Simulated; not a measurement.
# AgC (built on the sites of a database entry of TlC): from the cell to its phonons

Wanted: phonon frequencies of AgC (built on the sites of a database entry of TlC) and what follows from them.

Method: DFT LDA, scalar-relativistic, plane waves, PAW.

The structure was built from a prototype and need not be the compound's stable phase.

### 1. Set-up

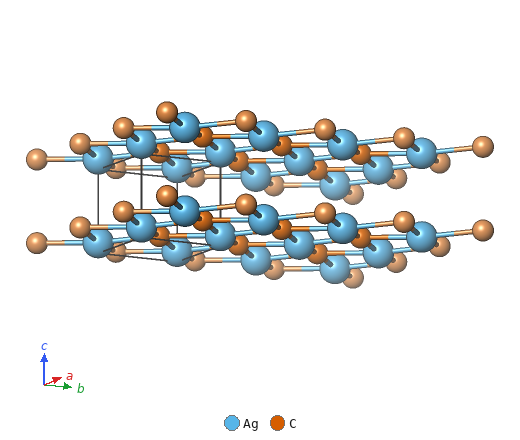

The cell as given, from a free direction (silver blue, carbon orange). 2×3×2 cells are drawn. Some periodic images of atoms are drawn too.

### 2. Coarse relaxation

The start is far from rest, so a relaxation with loose tolerances brings it close first.

File input.yaml:

```yaml
crystal:
  lattice:
    - [3.41423, 0.0, 0.0]
    - [0.0, 3.41423, 0.0]
    - [0.0, 0.0, 3.23463]
  atoms:
    - { symbol: Ag, position: [0.0, 0.0, 0.127415] }
    - { symbol: C, position: [0.5, 0.5, 0.162585] }
kpoints:
  mp_grid: { grid: [6, 6, 6] }
hamiltonian:
  xc: lda
scf:
  occupations: { method: gaussian, width: 0.1 }
output:
  forces: true
  stress: true
  eigenvalues: true
relax:
  adjacent_minimum: "off"
  f_tol: 0.05
  max_steps: 80
  cell: { stress_tol: 0.5 }
```

Started as:

```bash
$ dft run input.yaml --threads 4 --pin off --max-ram 7168MiB --backend cpu --events-out ev --progress --plain --runs-dir out
```

Numbers of over 12 decimals in the logs are rounded to 6 here.

What it wrote:

```text
The last accepted step is kept in <dir> (removed where the run ends without a failure and the disk answers)
Engine: dft, aarch64-unknown-linux-gnu
Pseudopotentials: kind: paw
Pseudopotential: Ag, paw, valence charge 19, recommended cutoff 420 eV (normal), Ag.paw
Pseudopotential: C, paw, valence charge 4, recommended cutoff 420 eV (normal), C.paw
Functional definition: SPW92
  exchange = slater_x
[...]
--- Relaxed structure (9 steps of the walk, 9 accepted, 2 SCFs on fresh bases) ---
  F+E_penalty+E_count = -7696.60544946 eV   max|allowed force component| = 7.471e-4 eV/Å   (the final SCF, on the basis selected at the relaxed cell)
  cell:  # Å, volume = 24.2196 Å³
    - [3.065349, 0, -1.6380276546030928e-16]
    - [0, 3.065349, 0]
    - [-1.5518618817152927e-16, 0, 2.577546]
  atoms:
    - { symbol: Ag, position: [3.2624397672875115e-18, 0, 0.145139] }
    - { symbol: C, position: [0.5, 0.5, 0.144861] }
[key lines of the parts left out:]
SCF converged after 6 iterations
Free energy (F): -7696.605449 eV
Fermi energy:    14.838149 eV
P = ⅓ Tr σ = 0.0554 GPa (0.554 kbar)
```

The job ended after 6.4 s (4 threads of Arm Neoverse V2, shared host; peak memory 0.32 GiB).

Relaxation path:

| step | energy less that of the first step (eV) | largest force component (eV/Å) | pressure (GPa) | volume (Å³) |
| --- | --- | --- | --- | --- |
| 1 | 0.0000 | 0.0304 | -21.84 | 37.71 |
| 2 | -0.6416 | 0.0044 | -19.21 | 33.10 |
| 3 | -1.0931 | 0.1132 | -10.89 | 28.80 |
| 4 | -1.2300 | 0.0097 | -0.44 | 25.81 |
| 5 | -1.2800 | 0.0143 | 0.93 | 24.73 |
| 6 | -1.3014 | 0.0077 | 1.89 | 23.95 |
| 7 | -1.3026 | 0.0009 | -0.01 | 24.31 |
| 8 | -1.3031 | 0.0000 | -0.16 | 24.28 |
| 9* | -1.2990 | 0.0000 | -0.38 | 24.28 |
| 10 | -1.2992 | 0.0007 | 0.06 | 24.22 |
| 11* | -1.2991 | 0.0007 | 0.06 | 24.22 |

Relaxation steps marked * repeat the geometry before them on a plane-wave basis chosen anew for their cell, so energy and pressure can jump there.

The run keeps the 8 symmetry operations that it works with, so distortions that break them were not tested.

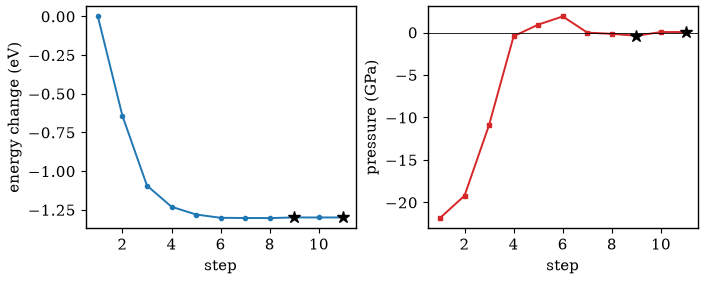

Energy and pressure along the relaxation. Stars mark steps on a basis chosen anew.

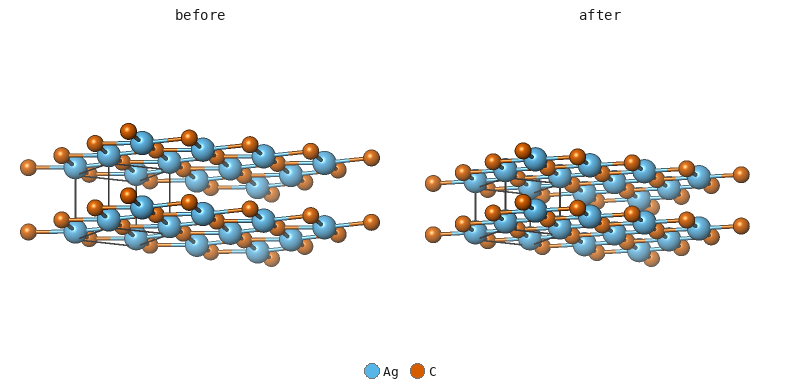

The structure before and after the relaxation, drawn at the same scale.

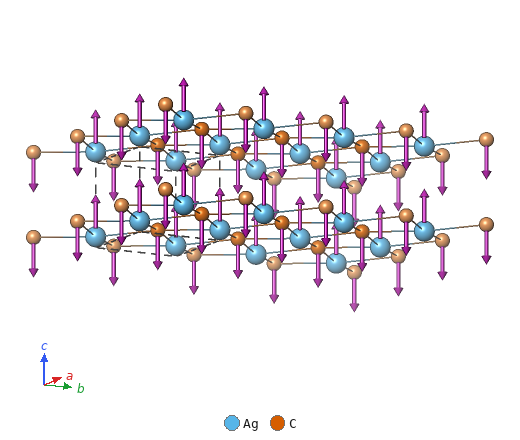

Displacements in the relaxation, exaggerated, measured against the changing cell; the longest in the cell stands for 0.05 Å. 2×3×2 cells are drawn. Some periodic images of atoms are drawn too.

| cell as run | before | after | change |
| --- | --- | --- | --- |
| a (Å) | 3.414 | 3.065 | -10.2 % |
| b (Å) | 3.414 | 3.065 | -10.2 % |
| c (Å) | 3.235 | 2.578 | -20.3 % |
| volume (Å³/atom) | 18.85 | 12.11 | -35.8 % |

The atoms that moved most (Å, as changes of fractional coordinates times the final cell):

| atom | dx | dy | dz | length |
| --- | --- | --- | --- | --- |
| Ag1 | 0.000 | 0.000 | 0.046 | 0.046 |
| C2 | 0.000 | 0.000 | -0.046 | 0.046 |

Final coordinates:

```xyz
2
Lattice="3.0653 0.0000 0.0000 0.0000 3.0653 0.0000 0.0000 0.0000 2.5775" Properties=species:S:1:pos:R:3 pbc="T T T"
Ag    0.0000    0.0000    0.3741
C     1.5327    1.5327    0.3734
```

This step gave:

```yaml
pressure: 0.05541 GPa
volume_per_atom: 12.11 Å³
gap_on_the_k_mesh: 0 eV
```

In this step the volume went from 18.85 to 12.11 Å³/atom.

### 3. Relaxation

The cell and atoms are relaxed, since residual forces and stress would shift the frequencies.

File input.yaml:

```yaml
crystal:
  lattice:
    - [3.0653487425, 0.0, 0.0]
    - [0.0, 3.0653487425, 0.0]
    - [0.0, 0.0, 2.5775464443]
  atoms:
    - { symbol: Ag, position: [0.0, 0.0, 0.1451390264] }
    - { symbol: C, position: [0.5, 0.5, 0.1448609736] }
kpoints:
  mp_grid: { grid: [12, 12, 14] }
hamiltonian:
  xc: lda
scf:
  occupations: { method: gaussian, width: 0.1 }
output:
  forces: true
  stress: true
  eigenvalues: true
  write_density: true
  write_potential: true
  elf: true
  volumetric_format: npy
relax:
  adjacent_minimum: "off"
  f_tol: 0.005
  max_steps: 80
  cell: { stress_tol: 0.05 }
```

What it wrote:

```text
[...]
Crystal: 2 atoms, lattice volume = 24.220 Å³
Basis set: ecut = 420 eV, 473 PW (Γ)
Bands: 16, of which v1, the nominal top of the filled ones, is band 12 counted from 1 (11 counted from 0)
Symmetry: 8 space group operations
[...]
k-points: 224 of 2016 (time reversal used)
[...]
SCF iter   1: F=—  HF=-7696.589133 eV  |F-HF|=—  |Δ(HF+E_count)|=         —  Δρ=1.30e-2  dr2=3.52e-2  ethr=1.77e-3  ⟨swp⟩=4.5  Hψ=15686  notcnv=0
[...]
SCF iter   6: F=-7696.581514 eV  HF=-7696.581514 eV  |F-HF|=1.55e-10  |Δ(HF+E_count)|=  6.29e-10  Δρ=1.11e-6  dr2=2.00e-10  ethr=1.30e-10  ⟨swp⟩=5.1  Hψ=19044  notcnv=0
SCF 1 converged in 6 iterations: F = -7696.581514 eV  dr2 = 2.00e-10
[...]
relax step   1: F+E_penalty+E_count = -7696.58151448 eV  Δ(F+E_penalty+E_count) = +0.000e0 eV  max|allowed force component| = 9.579e-4 eV/Å  Δτ_max = 0.0000 Å  P = +0.933 GPa  Ω = 24.220 Å³  (6 SCF iters, dr2 threshold 1.00e-7 eV, accepted)
Crystal: 2 atoms, lattice volume = 24.517 Å³
Basis set: ecut = 420 eV, 481 PW (Γ)
[...]
SCF iter   6: F=-7696.585384 eV  HF=-7696.585384 eV  |F-HF|=8.19e-12  |Δ(HF+E_count)|=  4.46e-11  Δρ=2.51e-7  dr2=1.01e-11  ethr=1.00e-12  ⟨swp⟩=3.7  Hψ=15225  notcnv=0
SCF 2 converged in 6 iterations: F = -7696.585384 eV  dr2 = 1.01e-11
relax step   2: F+E_penalty+E_count = -7696.58538423 eV  Δ(F+E_penalty+E_count) = -3.870e-3 eV  max|allowed force component| = 6.002e-4 eV/Å  Δτ_max = 0.0001 Å  P = -0.508 GPa  Ω = 24.517 Å³  energy of the carried Pulay correction = -3.759e-4 eV  (6 SCF iters, dr2 threshold 2.00e-7 eV, accepted)
Crystal: 2 atoms, lattice volume = 24.512 Å³
[...]
SCF iter   6: F=-7696.586759 eV  HF=-7696.586759 eV  |F-HF|=1.18e-11  |Δ(HF+E_count)|=  8.27e-10  Δρ=5.15e-7  dr2=3.31e-11  ethr=1.83e-11  ⟨swp⟩=4.4  Hψ=17346  notcnv=0
SCF 3 converged in 6 iterations: F = -7696.586759 eV  dr2 = 3.31e-11
relax step   3: F+E_penalty+E_count = -7696.58675895 eV  Δ(F+E_penalty+E_count) = -1.375e-3 eV  max|allowed force component| = 2.931e-4 eV/Å  Δτ_max = 0.0001 Å  P = -0.055 GPa  Ω = 24.512 Å³  energy of the carried Pulay correction = -3.044e-4 eV  (6 SCF iters, dr2 threshold 2.00e-7 eV, accepted)
[...]
relax step   4: F+E_penalty+E_count = -7696.58695264 eV  Δ(F+E_penalty+E_count) = -1.937e-4 eV  max|allowed force component| = 1.010e-4 eV/Å  Δτ_max = 0.0001 Å  P = +0.007 GPa  Ω = 24.538 Å³  energy of the carried Pulay correction = -3.109e-4 eV  (6 SCF iters, dr2 threshold 2.00e-7 eV, accepted)
[...]
relax step   5: F+E_penalty+E_count = -7696.58695651 eV  Δ(F+E_penalty+E_count) = -3.863e-6 eV  max|allowed force component| = 1.755e-5 eV/Å  Δτ_max = 0.0000 Å  P = -0.002 GPa  Ω = 24.551 Å³  energy of the carried Pulay correction = -3.205e-4 eV  (6 SCF iters, accepted)
[...]
relax step   6: F+E_penalty+E_count = -7696.58741673 eV  Δ(F+E_penalty+E_count) = -4.602e-4 eV  max|allowed force component| = 1.701e-5 eV/Å  Δτ_max = 0.0000 Å  P = +0.029 GPa  Ω = 24.551 Å³  stress off target by 9.23e-2 GPa  SCF on the basis re-selected at this cell (its energy is not comparable with the rows above)  (6 SCF iters)
[...]
relax step   7: F+E_penalty+E_count = -7696.58740927 eV  Δ(F+E_penalty+E_count) = +7.466e-6 eV  max|allowed force component| = 2.054e-5 eV/Å  Δτ_max = 0.0000 Å  P = +0.001 GPa  Ω = 24.565 Å³  energy of the carried Pulay correction = -1.547e-5 eV  (6 SCF iters, accepted)
[...]
SCF iter   7: F=-7696.587419 eV  HF=-7696.587419 eV  |F-HF|=3.64e-12  |Δ(HF+E_count)|=  9.09e-13  Δρ=7.24e-10  dr2=1.38e-16  ethr=1.00e-12  ⟨swp⟩=2.0  Hψ=9032  notcnv=0
SCF 8 converged in 7 iterations: F = -7696.587419 eV  dr2 = 1.38e-16
relax step   8: F+E_penalty+E_count = -7696.58741883 eV  Δ(F+E_penalty+E_count) = -9.568e-6 eV  max|allowed force component| = 2.082e-5 eV/Å  Δτ_max = 0.0000 Å  P = +0.002 GPa  Ω = 24.565 Å³  stress off target by 9.57e-3 GPa  SCF on the basis re-selected at this cell (its energy is not comparable with the rows above)  (7 SCF iters)
[...]
SCF converged after 7 iterations
Free energy (F): -7696.587419 eV
[...]
Internal energy: -7696.579838 eV  (E = F + TS)
E sigma→0 (E₀):  -7696.583629 eV
Entropy (-TS):   -0.007581 eV (-3.790 meV/atom)
Fermi energy:    14.618840 eV
[...]
--- Forces (eV/Å), atoms counted from 1 ---
  atom   1  Ag    -0.00000000     0.00000000     0.00002151
  atom   2  C      0.00000000     0.00000000    -0.00002013
  max |Σ_I F_I| component: 1.37e-6 eV/Å
--- Stress (GPa, compression-positive) ---
       -0.002436       0.000000       0.000000
        0.000000      -0.002436       0.000000
        0.000000       0.000000       0.009570
  P = ⅓ Tr σ = 0.0016 GPa (0.016 kbar)
--- Band table (eV; the first three rows and the last of 224) ---
  k-point 0: bands = [... 8 lower, 10.5550, 10.5550, 13.8139, 13.8139, 16.7909, 19.5168, 27.5978, 29.5963]
  k-point 1: bands = [... 8 lower, 10.4705, 10.4705, 13.8767, 13.8767, 16.4578, 19.5668, 27.6175, 29.7874]
  k-point 2: bands = [... 8 lower, 10.2469, 10.2469, 14.0440, 14.0440, 15.6109, 19.7045, 27.6768, 29.9470]
  k-point 223: bands = [... 8 lower, 11.1938, 12.1944, 12.1944, 12.4090, 14.0283, 20.4994, 24.1856, 25.1024]
--- Relaxed structure (6 steps of the walk, 6 accepted, 2 SCFs on fresh bases) ---
[...]
cell:  # Å, volume = 24.5650 Å³
    - [3.047330, 0, 0]
    - [0, 3.047330, 0.0]
    - [0, 0.0, 2.645312]
  atoms:
    - { symbol: Ag, position: [0, 0, 0.144997] }
    - { symbol: C, position: [0.500000, 0.500000, 0.145003] }
```

The job ended after 17 s (4 threads; peak memory 0.42 GiB; 63 s of CPU time).

Relaxation path:

| step | energy less that of the first step (eV) | largest force component (eV/Å) | pressure (GPa) | volume (Å³) |
| --- | --- | --- | --- | --- |
| 1 | 0.0000 | 0.0010 | 0.93 | 24.22 |
| 2 | -0.0039 | 0.0006 | -0.51 | 24.52 |
| 3 | -0.0052 | 0.0003 | -0.06 | 24.51 |
| 4 | -0.0054 | 0.0001 | 0.01 | 24.54 |
| 5 | -0.0054 | 0.0000 | 0.00 | 24.55 |
| 6* | -0.0059 | 0.0000 | 0.03 | 24.55 |
| 7 | -0.0059 | 0.0000 | 0.00 | 24.56 |
| 8* | -0.0059 | 0.0000 | 0.00 | 24.56 |

Relaxation steps marked * repeat the geometry before them on a plane-wave basis chosen anew for their cell, so energy and pressure can jump there.

Forces are held to the 8 operations that the run works with; a distortion that breaks them can't arise in this run.

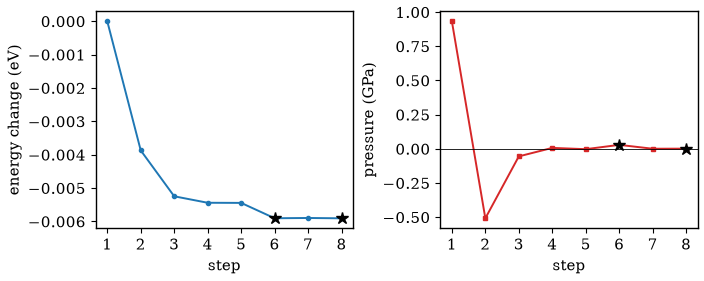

Energy and pressure along the relaxation. Stars mark steps on a basis chosen anew.

| cell as run | before | after | change |
| --- | --- | --- | --- |
| a (Å) | 3.065 | 3.047 | -0.6 % |
| b (Å) | 3.065 | 3.047 | -0.6 % |
| c (Å) | 2.578 | 2.645 | +2.6 % |
| volume (Å³/atom) | 12.11 | 12.28 | +1.4 % |

The relaxed structure:

```cif
data_structure
_symmetry_space_group_name_H-M 'P 1'
_symmetry_Int_Tables_number 1
_cell_length_a 3.0473
_cell_length_b 3.0473
_cell_length_c 2.6453
_cell_angle_alpha 90.000
_cell_angle_beta 90.000
_cell_angle_gamma 90.000
_cell_volume 24.56
loop_
_atom_site_label
_atom_site_type_symbol
_atom_site_fract_x
_atom_site_fract_y
_atom_site_fract_z
_atom_site_occupancy
Ag1 Ag 0.00000 0.00000 0.14500 1
C2 C 0.50000 0.50000 0.14500 1
```

This step gave:

* pressure: 0.001566 GPa
* volume per atom: 12.28 Å³

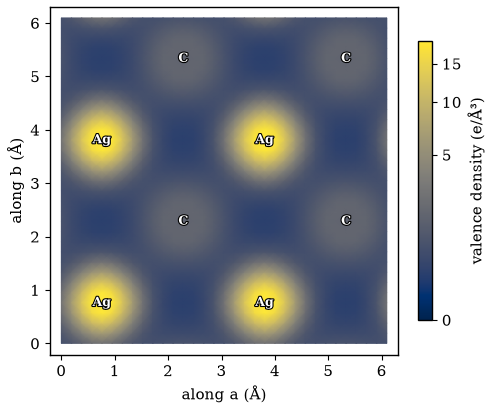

Valence density in the ab plane at fractional z = 0.145, with atoms of Ag and C within 0.2 Å of it. It is the smooth field of the valence electrons, not physical close to the nuclei. The map starts off the cell's origin, so that atoms lie inside it. The colour scale is stretched toward low values.

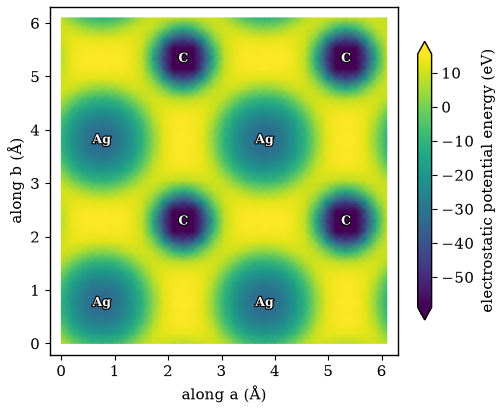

Electrostatic potential energy in the ab plane at fractional z = 0.145, with atoms of Ag and C within 0.2 Å of it. With pseudopotentials it is smooth inside the atoms' cores, unlike the true potential. The map starts off the cell's origin, so that atoms lie inside it.

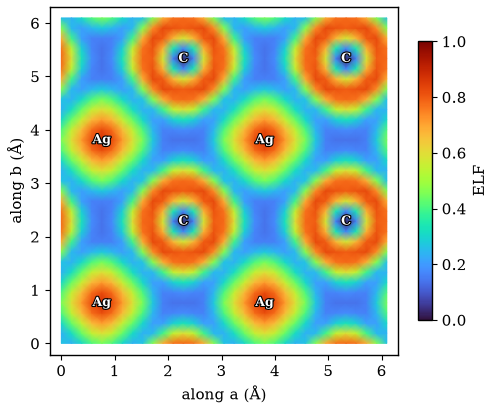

ELF in the ab plane at fractional z = 0.145, with atoms of Ag and C within 0.2 Å of it. It is the smooth field of the valence electrons, not physical close to the nuclei. The map starts off the cell's origin, so that atoms lie inside it.

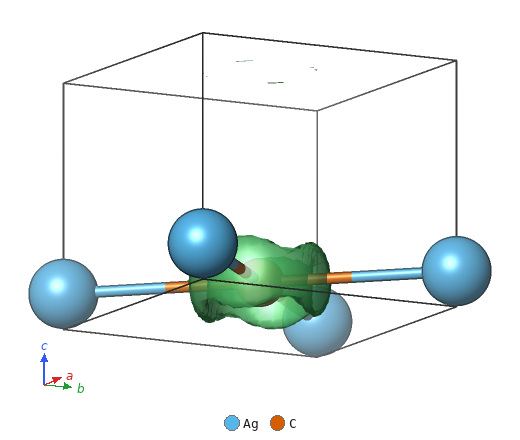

Surface of ELF = 0.79.

In this step the volume went from 12.11 to 12.28 Å³/atom.

### 4. Tight relaxation

Phonons need a cell at rest on their own settings, so the relaxation is repeated with tight tolerances on forces and stress, using the mesh and the filling of the phonon run that follows.

File input.yaml:

```yaml
crystal:
  lattice:
    - [3.0473304846, 0.0, 0.0]
    - [0.0, 3.0473304846, 0.0]
    - [0.0, 0.0, 2.6453121769]
  atoms:
    - { symbol: Ag, position: [0.0, 0.0, 0.1449965146] }
    - { symbol: C, position: [0.5, 0.5, 0.1450034854] }
kpoints:
  mp_grid: { grid: [12, 12, 16] }
hamiltonian:
  xc: lda
scf:
  occupations: { method: methfessel_paxton, width: 0.15 }
output:
  forces: true
  stress: true
  eigenvalues: true
relax:
  adjacent_minimum: "off"
  f_tol: 0.001
  max_steps: 60
  cell: { stress_tol: 0.01 }
```

What it wrote:

```text
[...]
k-point 251: bands = [... 8 lower, 11.2082, 12.2118, 12.2118, 12.4451, 14.0619, 20.5296, 24.2176, 25.1367]
--- Relaxed structure (4 steps of the walk, 4 accepted, 1 SCFs on fresh bases) ---
[...]
cell:  # Å, volume = 24.5319 Å³
    - [3.045190, 0, 0]
    - [0, 3.045190, 0]
    - [0, 0, 2.645464]
  atoms:
    - { symbol: Ag, position: [0, 0, 0.145] }
    - { symbol: C, position: [0.5, 0.5, 0.145] }
[key lines of the parts left out:]
SCF converged after 5 iterations
Free energy (F): -7696.585165 eV
Fermi energy:    14.635890 eV
P = ⅓ Tr σ = 0.0039 GPa (0.039 kbar)
```

Run time: 6 s. Hardware: 4 threads; peak memory 0.39 GiB.

Little changed from the start: no atom moved by 0.005 Å and no cell edge by 0.1 %.

This step gave:

```yaml
pressure: 0.003890 GPa
volume_per_atom: 12.27 Å³
```

The forces vanish by symmetry and the pressure is 0.004 GPa, within the tolerances set. The cell now holds 12.27 Å³/atom. Within 0.01 Å the structure now has space group P4/mmm, not the P4mm of the start.

(Part 1 of 2 ends here.)

[Logs are printed without paths, hosts, clocks, repeated set-up lines and the standing remarks that a program may print on its own settings, such as how far it seeks lower states.]

[Hosts, paths, dates, database ids (printed as entryN), source tags and the programs' standing remarks are cut or masked in the printed files.]
